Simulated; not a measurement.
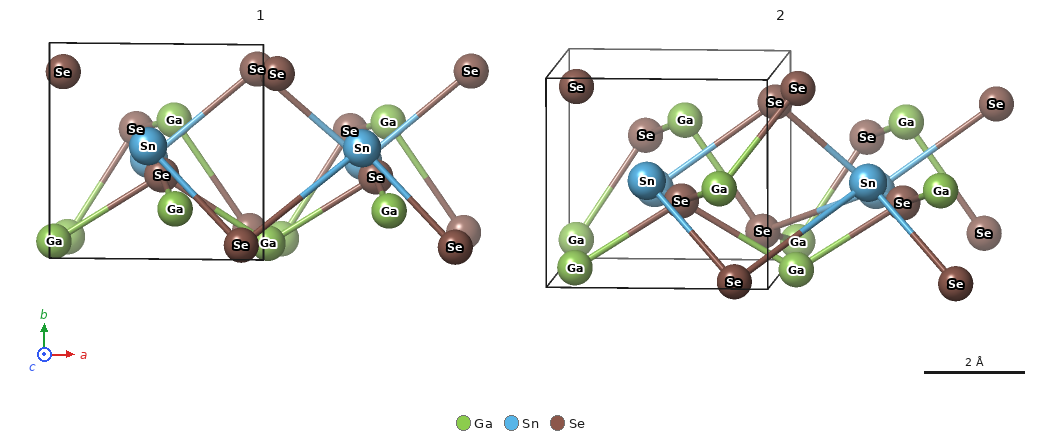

Two geometries of crystalline Ga$_{2}$SnSe$_{3}$ (a generated structure, set up in P1) (coarse preliminary run), drawn at one scale. One is the start of a relaxation, the other its converged end. The picture is a ball-and-stick view of the cell of the calculation, repeated 2 × 1 × 1 with one cell outlined, seen along the c axis.

All numbers below come from an electronic-structure code, DFT PBE, scalar-relativistic, plane waves, PAW. Set-up: plane-wave cutoff 420 eV; k-point mesh 4 × 4 × 1; occupations gaussian; smearing width 0.1 eV; no spin polarisation; cell and atoms relaxed; force threshold 0.04 eV/Å; at most 70 steps.

**Which one is relaxed?**

Structure 2 is the relaxed one. A Ga atom moves most relative to the cell: 1.13 Å roughly along [1 1 0]. By element the largest moves are Ga 1.13 Å, Sn 0.39 Å, Se 0.33 Å. Cell: a 4.301 → 4.459 Å (+3.7 %), b 4.315 → 4.208 Å (−2.5 %), c 16.522 → 16.369 Å (−0.9 %), α 93.1° → 97.3°, β 95.0° → 97.9°, γ 90.3° → 90.0°. Volume −1.1 %. Some distances before and after: Ga–Se 3.499 → 2.634 Å, Ga–Se 2.741 → 3.572 Å, Se–Sn 3.799 → 3.353 Å, Se–Sn 3.233 → 3.587 Å. New near contacts form, among them: Ga–Se (3.50 → 2.63 Å). Near contacts open, among them: Ga–Se (2.74 → 3.57 Å). Among the angles between lasting bonds that change: Ga–Se–Ga 86.3° → 100.9°, Se–Ga–Se 103.3° → 95.7°, Ga–Se–Sn 89.4° → 96.2°. The space group stays P1 (No. 1). Over 15 accepted moves (17 points after the start) the energy falls by 18.9 meV per atom. The largest force component goes from 0.14 to 0.0098 eV/Å. The pressure goes from 0.01 to −0.01 GPa. The line search rejected the trial step at point 13 of the run, counted from 0. At 1 point the geometry stayed and the basis and grid were re-selected for the new cell (energy shift of less than 0.05 meV per atom at most each time). Cost: 3.5 min on 1 thread of AMD EPYC 9R45 96-Core Processor (Zen 5), with other jobs on the host, peak memory 0.74 GiB.

Limits of the set-up: without a dispersion correction the spacing of layers or molecules that only dispersion holds together is unreliable.
